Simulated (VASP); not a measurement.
## Geometry relaxation of SiB (part 1 of 4)

- system: SiB (Pnma, 8 atoms in the cell)
- method: Kohn-Sham DFT of a periodic cell, PBE, VASP PAW PBE potentials, recommended, no spin polarisation (VASP 6.6.1)

The structure was built on a prototype by a generator; it need not be a known phase. The run did not end well.

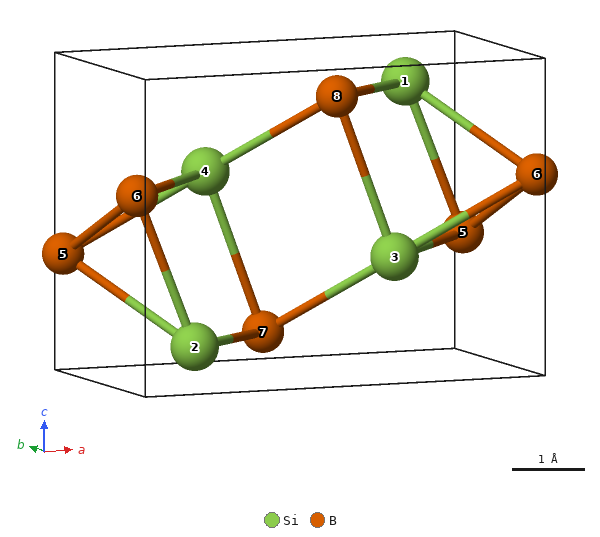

Fig. 1: The structure as given in the input (ball-and-stick view of the cell of the calculation, seen slightly off an axis; atoms are numbered from 1 in the order of the input).

INCAR:
```
SYSTEM = SiB
PREC = Normal
ENCUT = 520
EDIFF = 1E-4
ISMEAR = 0
SIGMA = 0.15
LREAL = .FALSE.
LASPH = .TRUE.
NELM = 60
ALGO = Fast
ISIF = 3
LWAVE = .FALSE.
LCHARG = .FALSE.
GGA = PE
IBRION = 2
NSW = 24
EDIFFG = -0.08
```

KPOINTS:
```
regular mesh
0
G
  3 5 4
  0 0 0
```

POSCAR:
```
SiB
1.0
    6.0400000000      0.0000000000      0.0000000000
    0.0000000000      3.2400000000      0.0000000000
    0.0000000000      0.0000000000      4.4550000000
Si B
4 4
Direct
    0.8200000000      0.7500000000      0.8750000000
    0.1800000000      0.2500000000      0.1250000000
    0.6800000000      0.2500000000      0.3750000000
    0.3200000000      0.7500000000      0.6250000000
    0.9640000000      0.7500000000      0.3900000000
    0.0360000000      0.2500000000      0.6100000000
    0.4640000000      0.7500000000      0.1100000000
    0.5360000000      0.2500000000      0.8900000000
```

Launched with:
```bash
cat potpaw_PBE.64/Si/POTCAR potpaw_PBE.64/B/POTCAR > POTCAR
mpirun -np 1 vasp_std > vasp.out
```

OSZICAR:
```
N       E                     dE             d eps       ncg     rms          rms(c)
DAV:   1     0.583086590605E+02    0.58309E+02   -0.12092E+04   684   0.129E+03
DAV:   2    -0.379079854710E+02   -0.96217E+02   -0.93010E+02   859   0.194E+02
DAV:   3    -0.429722197399E+02   -0.50642E+01   -0.49453E+01   933   0.380E+01
DAV:   4    -0.430642951187E+02   -0.92075E-01   -0.90092E-01   884   0.473E+00
DAV:   5    -0.430657907758E+02   -0.14957E-02   -0.14727E-02   893   0.458E-01    0.772E+00
RMM:   6    -0.415826030846E+02    0.14832E+01   -0.35074E+00   687   0.757E+00    0.401E+00
RMM:   7    -0.415897214748E+02   -0.71184E-02   -0.18418E+00   687   0.535E+00    0.148E+00
RMM:   8    -0.415829332712E+02    0.67882E-02   -0.34793E-01   684   0.295E+00    0.584E-01
RMM:   9    -0.415687313430E+02    0.14202E-01   -0.71409E-02   700   0.120E+00    0.123E-01
RMM:  10    -0.415696262949E+02   -0.89495E-03   -0.90554E-03   712   0.388E-01    0.106E-01
RMM:  11    -0.415693607358E+02    0.26556E-03   -0.97820E-04   662   0.179E-01    0.255E-02
RMM:  12    -0.415693566655E+02    0.40703E-05   -0.30857E-04   497   0.748E-02
   1 F= -.41569357E+02 E0= -.41537802E+02  d E =-.415694E+02
       N       E                     dE             d eps       ncg     rms          rms(c)
DAV:   1    -0.427662457822E+02   -0.11969E+01   -0.18734E+01   790   0.286E+01    0.274E+00
RMM:   2    -0.427060245244E+02    0.60221E-01   -0.35989E-01   686   0.377E+00    0.153E+00
RMM:   3    -0.426670477014E+02    0.38977E-01   -0.12117E-01   692   0.176E+00    0.265E-01
RMM:   4    -0.426668661265E+02    0.18157E-03   -0.15878E-02   704   0.673E-01    0.230E-01
RMM:   5    -0.426667205759E+02    0.14555E-03   -0.35642E-03   700   0.307E-01    0.959E-02
RMM:   6    -0.426667277507E+02   -0.71748E-05   -0.82832E-04   649   0.152E-01
   2 F= -.42666728E+02 E0= -.42656864E+02  d E =-.109737E+01
       N       E                     dE             d eps       ncg     rms          rms(c)
DAV:   1    -0.427402307154E+02   -0.73510E-01   -0.77072E-01   819   0.635E+00    0.619E-01
RMM:   2    -0.427369710024E+02    0.32597E-02   -0.13109E-02   684   0.761E-01    0.349E-01
RMM:   3    -0.427350698190E+02    0.19012E-02   -0.51201E-03   692   0.363E-01    0.539E-02
RMM:   4    -0.427350697342E+02    0.84818E-07   -0.71706E-04   528   0.140E-01
   3 F= -.42735070E+02 E0= -.42727884E+02  d E =-.116571E+01
       N       E                     dE             d eps       ncg     rms          rms(c)
DAV:   1    -0.427365404926E+02   -0.14707E-02   -0.29557E-02   921   0.124E+00    0.117E-01
RMM:   2    -0.427363859780E+02    0.15451E-03   -0.49176E-04   537   0.151E-01    0.660E-02
RMM:   3    -0.427363052952E+02    0.80683E-04   -0.20192E-04   422   0.736E-02
   4 F= -.42736305E+02 E0= -.42729549E+02  d E =-.116695E+01
       N       E                     dE             d eps       ncg     rms          rms(c)
DAV:   1    -0.429133769579E+02   -0.17699E+00   -0.10661E+01   753   0.233E+01    0.856E-01
RMM:   2    -0.429228857105E+02   -0.95088E-02   -0.19580E-01   684   0.303E+00    0.528E-01
RMM:   3    -0.429225293164E+02    0.35639E-03   -0.41836E-02   703   0.101E+00    0.125E-01
RMM:   4    -0.429229301009E+02   -0.40078E-03   -0.53795E-03   711   0.374E-01    0.464E-02
RMM:   5    -0.429230052064E+02   -0.75105E-04   -0.91141E-04   539   0.132E-01
   5 F= -.42923005E+02 E0= -.42909172E+02  d E =-.186700E+00
       N       E                     dE             d eps       ncg     rms          rms(c)
DAV:   1    -0.429231735290E+02   -0.24343E-03   -0.77653E-03   914   0.604E-01    0.251E-02
RMM:   2    -0.429231733339E+02    0.19515E-06   -0.12517E-04   401   0.777E-02
   6 F= -.42923173E+02 E0= -.42909276E+02  d E =-.186868E+00
       N       E                     dE             d eps       ncg     rms          rms(c)
DAV:   1    -0.431917635219E+02   -0.26859E+00   -0.13986E+01   758   0.247E+01    0.144E+00
RMM:   2    -0.431665281511E+02    0.25235E-01   -0.29101E-01   685   0.387E+00    0.823E-01
RMM:   3    -0.431501287403E+02    0.16399E-01   -0.70936E-02   692   0.146E+00    0.175E-01
RMM:   4    -0.431503200910E+02   -0.19135E-03   -0.10760E-02   705   0.550E-01    0.816E-02
RMM:   5    -0.431503536583E+02   -0.33567E-04   -0.16728E-03   700   0.215E-01    0.315E-02
RMM:   6    -0.431503722088E+02   -0.18550E-04   -0.24338E-04   476   0.884E-02
   7 F= -.43150372E+02 E0= -.43136798E+02  d E =-.227199E+00
       N       E                     dE             d eps       ncg     rms          rms(c)
DAV:   1    -0.431743908358E+02   -0.24037E-01   -0.17450E+00   835   0.872E+00    0.525E-01
RMM:   2    -0.431706970980E+02    0.36937E-02   -0.34629E-02   684   0.131E+00    0.296E-01
RMM:   3    -0.431683721910E+02    0.23249E-02   -0.91073E-03   687   0.523E-01    0.484E-02
RMM:   4    -0.431684177671E+02   -0.45576E-04   -0.13443E-03   690   0.199E-01    0.275E-02
RMM:   5    -0.431684240330E+02   -0.62659E-05   -0.22621E-04   456   0.775E-02
   8 F= -.43168424E+02 E0= -.43153812E+02  d E =-.245251E+00
       N       E                     dE             d eps       ncg     rms          rms(c)
DAV:   1    -0.432304073142E+02   -0.61990E-01   -0.48326E+00   787   0.154E+01    0.105E+00
RMM:   2    -0.432248629074E+02    0.55444E-02   -0.61591E-02   685   0.163E+00    0.547E-01
RMM:   3    -0.432205729519E+02    0.42900E-02   -0.16773E-02   694   0.665E-01    0.664E-02
RMM:   4    -0.432207482052E+02   -0.17525E-03   -0.23997E-03   693   0.241E-01    0.589E-02
RMM:   5    -0.432207654975E+02   -0.17292E-04   -0.25412E-04   473   0.852E-02
   9 F= -.43220765E+02 E0= -.43203801E+02  d E =-.523415E-01
       N       E                     dE             d eps       ncg     rms          rms(c)
DAV:   1    -0.432223976594E+02   -0.16495E-02   -0.83381E-02   794   0.203E+00    0.141E-01
RMM:   2    -0.432222675967E+02    0.13006E-03   -0.84349E-04   636   0.208E-01    0.771E-02
RMM:   3    -0.432221745585E+02    0.93038E-04   -0.24545E-04   428   0.858E-02
  10 F= -.43222175E+02 E0= -.43205524E+02  d E =-.537505E-01
       N       E                     dE             d eps       ncg     rms          rms(c)
DAV:   1    -0.432699802633E+02   -0.47713E-01   -0.18734E+00   713   0.969E+00    0.393E-01
RMM:   2    -0.432675163805E+02    0.24639E-02   -0.22774E-02   684   0.106E+00    0.198E-01
RMM:   3    -0.432668046225E+02    0.71176E-03   -0.56108E-03   692   0.398E-01    0.633E-02
RMM:   4    -0.432668527412E+02   -0.48119E-04   -0.91085E-04   590   0.154E-01
  11 F= -.43266853E+02 E0= -.43256413E+02  d E =-.446782E-01
       N       E                     dE             d eps       ncg     rms          rms(c)
DAV:   1    -0.432978023649E+02   -0.30998E-01   -0.29987E+00   751   0.123E+01    0.492E-01
RMM:   2    -0.432942123366E+02    0.35900E-02   -0.35586E-02   684   0.133E+00    0.250E-01
RMM:   3    -0.432931436626E+02    0.10687E-02   -0.91632E-03   695   0.499E-01    0.790E-02
RMM:   4    -0.432932058326E+02   -0.62170E-04   -0.13912E-03   678   0.192E-01    0.369E-02
RMM:   5    -0.432932234038E+02   -0.17571E-04   -0.19823E-04   454   0.724E-02
  12 F= -.43293223E+02 E0= -.43286199E+02  d E =-.710488E-01
       N       E                     dE             d eps       ncg     rms          rms(c)
DAV:   1    -0.433165785534E+02   -0.23373E-01   -0.36523E-01   768   0.432E+00    0.161E-01
RMM:   2    -0.433163171137E+02    0.26144E-03   -0.32422E-03   684   0.404E-01    0.812E-02
RMM:   3    -0.433162287801E+02    0.88334E-04   -0.82406E-04   658   0.152E-01
  13 F= -.43316229E+02 E0= -.43308912E+02  d E =-.230054E-01
       N       E                     dE             d eps       ncg     rms          rms(c)
DAV:   1    -0.433870772401E+02   -0.70760E-01   -0.32528E+00   684   0.129E+01    0.472E-01
RMM:   2    -0.433848201409E+02    0.22571E-02   -0.28640E-02   684   0.121E+00    0.243E-01
RMM:   3    -0.433840406576E+02    0.77948E-03   -0.76207E-03   699   0.463E-01    0.709E-02
RMM:   4    -0.433841075128E+02   -0.66855E-04   -0.12067E-03   647   0.181E-01    0.343E-02
RMM:   5    -0.433841215596E+02   -0.14047E-04   -0.17942E-04   457   0.684E-02
  14 F= -.43384122E+02 E0= -.43374048E+02  d E =-.908982E-01
       N       E                     dE             d eps       ncg     rms          rms(c)
DAV:   1    -0.435410099363E+02   -0.15690E+00   -0.12735E+01   687   0.257E+01    0.906E-01
RMM:   2    -0.435314004861E+02    0.96095E-02   -0.10823E-01   684   0.237E+00    0.476E-01
RMM:   3    -0.435282113063E+02    0.31892E-02   -0.29574E-02   697   0.928E-01    0.133E-01
RMM:   4    -0.435284600805E+02   -0.24877E-03   -0.46255E-03   710   0.365E-01    0.669E-02
RMM:   5    -0.435285221466E+02   -0.62066E-04   -0.79609E-04   561   0.141E-01
  15 F= -.43528522E+02 E0= -.43512241E+02  d E =-.235299E+00
       N       E                     dE             d eps       ncg     rms          rms(c)
DAV:   1    -0.438809564146E+02   -0.35250E+00   -0.47926E+01   687   0.503E+01    0.153E+00
RMM:   2    -0.438594615221E+02    0.21495E-01   -0.39619E-01   684   0.458E+00    0.876E-01
RMM:   3    -0.438497435587E+02    0.97180E-02   -0.10212E-01   699   0.176E+00    0.242E-01
RMM:   4    -0.438507096542E+02   -0.96610E-03   -0.16078E-02   715   0.700E-01    0.130E-01
RMM:   5    -0.438509194390E+02   -0.20978E-03   -0.27916E-03   711   0.281E-01    0.541E-02
RMM:   6    -0.438509382388E+02   -0.18800E-04   -0.40875E-04   506   0.116E-01
  16 F= -.43850938E+02 E0= -.43838659E+02  d E =-.557715E+00
       N       E                     dE             d eps       ncg     rms          rms(c)
DAV:   1    -0.437597312737E+02    0.91188E-01   -0.16461E+02   684   0.942E+01    0.242E+00
RMM:   2    -0.438143902600E+02   -0.54659E-01   -0.17849E+00   684   0.943E+00    0.157E+00
RMM:   3    -0.437966203676E+02    0.17770E-01   -0.33917E-01   707   0.302E+00    0.651E-01
RMM:   4    -0.437970663396E+02   -0.44597E-03   -0.56214E-02   707   0.128E+00    0.184E-01
RMM:   5    -0.437977811086E+02   -0.71477E-03   -0.83384E-03   718   0.509E-01    0.810E-02
RMM:   6    -0.437978841806E+02   -0.10307E-03   -0.14328E-03   669   0.205E-01    0.268E-02
RMM:   7    -0.437979043580E+02   -0.20177E-04   -0.23098E-04   459   0.800E-02
  17 F= -.43797904E+02 E0= -.43778038E+02  d E =-.504681E+00
       N       E                     dE             d eps       ncg     rms          rms(c)
DAV:   1    -0.439929726010E+02   -0.19509E+00   -0.61764E+01   684   0.578E+01    0.164E+00
RMM:   2    -0.440018240358E+02   -0.88514E-02   -0.56873E-01   684   0.548E+00    0.757E-01
RMM:   3    -0.439952202067E+02    0.66038E-02   -0.10432E-01   701   0.180E+00    0.248E-01
RMM:   4    -0.439963874889E+02   -0.11673E-02   -0.15937E-02   713   0.697E-01    0.140E-01
RMM:   5    -0.439965523258E+02   -0.16484E-03   -0.20257E-03   687   0.258E-01    0.343E-02
RMM:   6    -0.439965872118E+02   -0.34886E-04   -0.36473E-04   490   0.101E-01
  18 F= -.43996587E+02 E0= -.43985319E+02  d E =-.703364E+00
       N       E                     dE             d eps       ncg     rms          rms(c)
DAV:   1    -0.440766292970E+02   -0.80077E-01   -0.26565E+00   738   0.119E+01    0.324E-01
RMM:   2    -0.440769738970E+02   -0.34460E-03   -0.22909E-02   686   0.100E+00    0.164E-01
RMM:   3    -0.440770414926E+02   -0.67596E-04   -0.58608E-03   703   0.386E-01    0.539E-02
RMM:   4    -0.440770888564E+02   -0.47364E-04   -0.82019E-04   606   0.156E-01
  19 F= -.44077089E+02 E0= -.44066018E+02  d E =-.805016E-01
       N       E                     dE             d eps       ncg     rms          rms(c)
DAV:   1    -0.441824680913E+02   -0.10543E+00   -0.24016E+01   684   0.357E+01    0.112E+00
RMM:   2    -0.441779158091E+02    0.45523E-02   -0.21523E-01   684   0.327E+00    0.508E-01
RMM:   3    -0.441780883782E+02   -0.17257E-03   -0.51093E-02   702   0.117E+00    0.206E-01
RMM:   4    -0.441783513605E+02   -0.26298E-03   -0.69794E-03   708   0.473E-01    0.786E-02
RMM:   5    -0.441784772396E+02   -0.12588E-03   -0.13578E-03   684   0.195E-01    0.324E-02
RMM:   6    -0.441784865554E+02   -0.93158E-05   -0.21367E-04   454   0.845E-02
  20 F= -.44178487E+02 E0= -.44164596E+02  d E =-.181899E+00
       N       E                     dE             d eps       ncg     rms          rms(c)
DAV:   1    -0.442536656282E+02   -0.75188E-01   -0.59834E-01   785   0.521E+00    0.432E-01
RMM:   2    -0.442522861079E+02    0.13795E-02   -0.12521E-02   685   0.791E-01    0.245E-01
RMM:   3    -0.442511871665E+02    0.10989E-02   -0.26081E-03   687   0.331E-01    0.293E-02
RMM:   4    -0.442512055333E+02   -0.18367E-04   -0.38941E-04   488   0.114E-01
  21 F= -.44251206E+02 E0= -.44238542E+02  d E =-.727190E-01
       N       E                     dE             d eps       ncg     rms          rms(c)
DAV:   1    -0.443343261700E+02   -0.83139E-01   -0.38649E+00   705   0.134E+01    0.116E+00
RMM:   2    -0.443246159524E+02    0.97102E-02   -0.77015E-02   684   0.205E+00    0.639E-01
RMM:   3    -0.443175103965E+02    0.71056E-02   -0.16594E-02   692   0.829E-01    0.826E-02
RMM:   4    -0.443175610296E+02   -0.50633E-04   -0.23051E-03   709   0.282E-01    0.802E-02
RMM:   5    -0.443175572800E+02    0.37496E-05   -0.27218E-04   479   0.969E-02
  22 F= -.44317557E+02 E0= -.44306253E+02  d E =-.139071E+00
       N       E                     dE             d eps       ncg     rms          rms(c)
DAV:   1    -0.443194439845E+02   -0.18830E-02   -0.66739E-02   756   0.176E+00    0.153E-01
RMM:   2    -0.443192872974E+02    0.15669E-03   -0.11871E-03   682   0.254E-01    0.902E-02
RMM:   3    -0.443191643883E+02    0.12291E-03   -0.25964E-04   443   0.105E-01    0.842E-03
RMM:   4    -0.443191640727E+02    0.31563E-06   -0.26645E-05   379   0.352E-02
  23 F= -.44319164E+02 E0= -.44307840E+02  d E =-.140678E+00
       N       E                     dE             d eps       ncg     rms          rms(c)
DAV:   1    -0.443537234181E+02   -0.34559E-01   -0.95946E-01   727   0.655E+00    0.280E-01
RMM:   2    -0.443530383148E+02    0.68510E-03   -0.14247E-02   684   0.882E-01    0.144E-01
RMM:   3    -0.443524569501E+02    0.58136E-03   -0.29337E-03   686   0.319E-01    0.271E-02
RMM:   4    -0.443524785164E+02   -0.21566E-04   -0.38841E-04   502   0.113E-01
  24 F= -.44352479E+02 E0= -.44341481E+02  d E =-.333144E-01
```

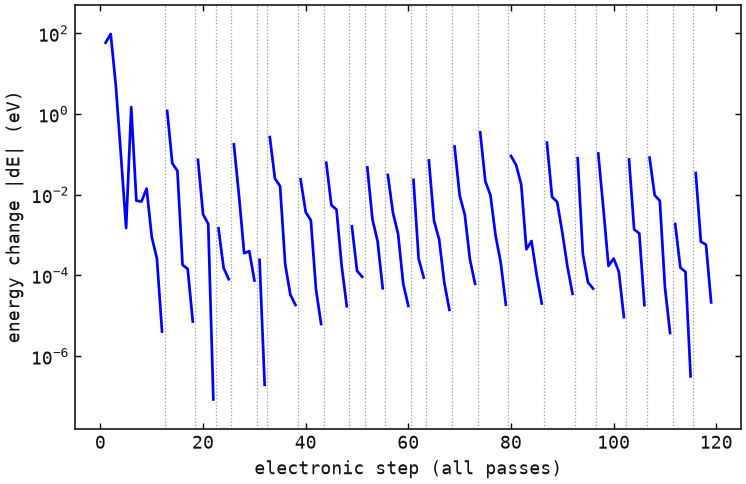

Fig. 2: Convergence of the self-consistent field: energy change |dE| against the electronic step. Each stretch between dotted lines is the SCF of one geometry step of a relaxation. The 24 ionic steps take 2 to 12 electronic steps each. The density is held fixed in the first few steps, and dE rises again when its update begins.

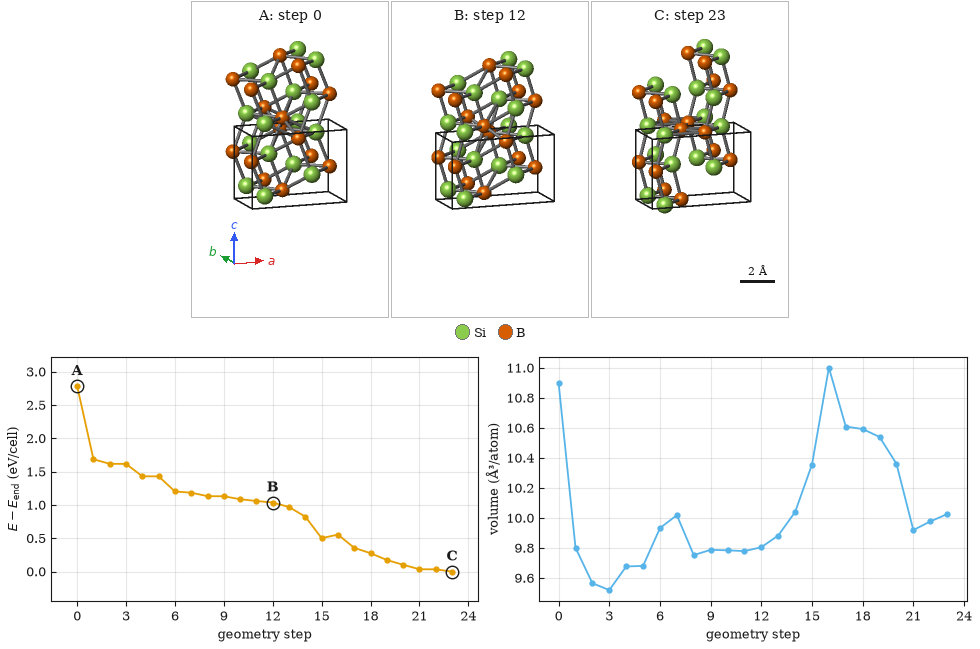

Fig. 3: Frames of the relaxation (ball-and-stick view of the cell of the calculation, repeated 1 × 2 × 2, seen slightly off an axis) above the curves, on which the letters mark them (steps are counted from 0).

Timing: the PBE cell relaxation behind this (8 atoms in its input) lasted 82 s of wall time on one MPI rank of Intel Xeon 6975P-C (Granite Rapids). The host was shared with other jobs, which can slow a run.
